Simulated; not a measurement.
**What a change does: single-point calculation on C3H4BFO2**

System: C3H4BFO2.
Method of the first run: RKS PBE0-D4/def2-TZVPP.

The geometry comes from this level: PBE0-D4/def2-TZVP. Text and figures count atoms from 1; the logs count them from 0 in places.

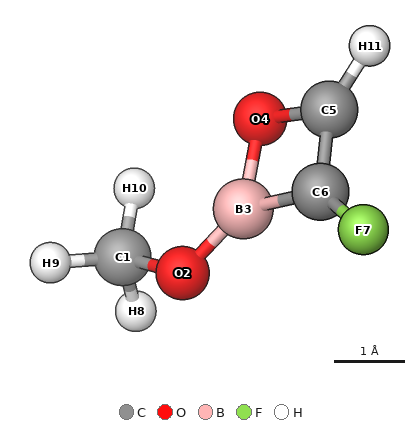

The structure as given in the input (ball-and-stick view, seen at a tilt; atoms are numbered from 1 in the order of the input). Bond lengths as drawn: B–C 1.57 Å, B–O 1.32 to 1.42 Å, C–C 1.33 Å, C–F 1.32 Å, C–H 1.08 to 1.09 Å and C–O 1.42 to 1.43 Å.

### Input, the first run
```yaml
crystal:
  periodic: [false, false, false]
  atoms:
    - {symbol: C, position_ang: [-0.070124, -1.752732, -1.138401]}
    - {symbol: O, position_ang: [-0.229994, -0.339207, -1.167364]}
    - {symbol: B, position_ang: [-0.055871, 0.390718, -0.077051]}
    - {symbol: O, position_ang: [0.294262, -0.032747, 1.232417]}
    - {symbol: C, position_ang: [0.226487, 1.354556, 1.582549]}
    - {symbol: C, position_ang: [-0.103767, 1.880958, 0.408085]}
    - {symbol: F, position_ang: [-0.328049, 3.122418, 0.017074]}
    - {symbol: H, position_ang: [-1.009336, -2.210930, -1.449779]}
    - {symbol: H, position_ang: [0.712821, -2.024375, -1.847089]}
    - {symbol: H, position_ang: [0.198113, -2.103531, -0.140575]}
    - {symbol: H, position_ang: [0.430959, 1.657874, 2.600732]}
basis:
  gaussian: {orbitals: def2-TZVPP}
hamiltonian: {xc: pbe0, dispersion: d4}
output: {orbitals: {seedname: orbitals}}
```

Hardware: 4 CPU threads, shared host.

### Output (the first run)
```
Functional definition: PBE0
  parameter a = 0.25
  parameter kappa = 0.804
  parameter beta = 0.06672455060314922
  exchange = (1 - a)*pbe_x(kappa = kappa, mu = beta*pi^2/3) + a*exact_x
  correlation = pbe_c(beta = beta)
1403 factors; their error is unknown
mean field evaluation 1: about -10649.0037 eV, gradient 6.1e1 eV
mean field evaluation 2: about -10646.0362 eV, gradient 7.5e1 eV
mean field evaluation 4: about -10655.9592 eV, gradient 3.2e0 eV
mean field evaluation 8: about -10655.9816 eV, gradient 1.3e-1 eV
mean field evaluation 16: about -10655.9990 eV, gradient 2.4e-4 eV
mean field -10655.99902550 eV, -391.6007412915 hartree, gradient 6.5e-5 eV, S^2 0.000000; 0 other end points of the search recorded, 0 dependent functions left out
reference -10655.99905596 eV, -391.6007424110 hartree; 26, 26 occupied and 247, 247 virtual orbitals, 1403 factors
Total energy: -10656.17426740 eV, -391.6071813125 hartree
```

For the second run the input was changed thus:
```diff
-  gaussian: {orbitals: def2-TZVPP}
+  gaussian: {orbitals: "def2-QZVPP.json"}
```

How does the second run compare with the first run?

The total energy of the second run is 13.3 kcal/mol lower, which measures the change of settings and not a stability. The LUMO goes from −0.85 to −0.90 eV. The basis functions go from 273 to 519.

### Output (the second run)
```
Functional definition: PBE0
  parameter a = 0.25
  parameter kappa = 0.804
  parameter beta = 0.06672455060314922
  exchange = (1 - a)*pbe_x(kappa = kappa, mu = beta*pi^2/3) + a*exact_x
  correlation = pbe_c(beta = beta)
1501 factors; their error is unknown
mean field evaluation 1: about -10648.8809 eV, gradient 6.4e1 eV
mean field evaluation 2: about -10645.5660 eV, gradient 7.8e1 eV
mean field evaluation 4: about -10656.5458 eV, gradient 3.5e0 eV
mean field evaluation 8: about -10656.5720 eV, gradient 2.0e-1 eV
mean field evaluation 16: about -10656.5750 eV, gradient 3.4e-4 eV
mean field -10656.57499690 eV, -391.6219078500 hartree, gradient 6.2e-5 eV, S^2 0.000000; 0 other end points of the search recorded, 0 dependent functions left out
reference -10656.57503566 eV, -391.6219092745 hartree; 26, 26 occupied and 493, 493 virtual orbitals, 1501 factors
Total energy: -10656.75024710 eV, -391.6283481760 hartree
```

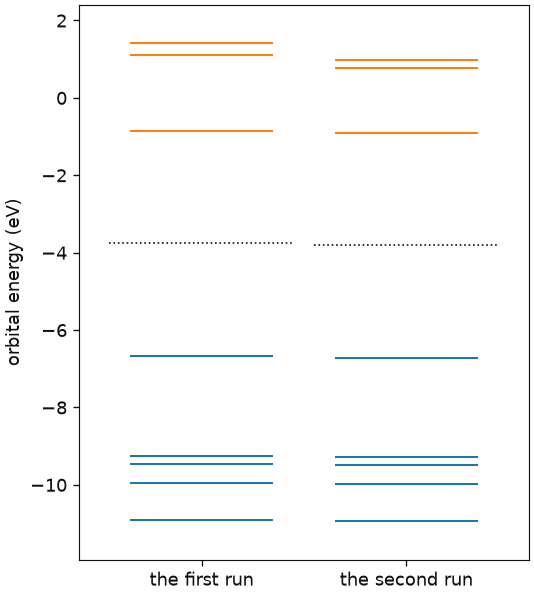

The five highest filled and three lowest empty orbital energies of the two runs; the dotted lines part filled from empty levels. The HOMO–LUMO gap is 5.83 eV in the first run and 5.82 eV in the second run.

### The two runs side by side

| quantity | the first run | the second run |
| --- | --- | --- |
| outcome | converged | converged |
| total energy (hartree) | −391.607181 | −391.628348 |
| HOMO (eV) | −6.68 | −6.72 |
| LUMO (eV) | −0.85 | −0.90 |
| basis functions | 273 | 519 |
| wall time (shared host) | 1.9 s | 5 s |
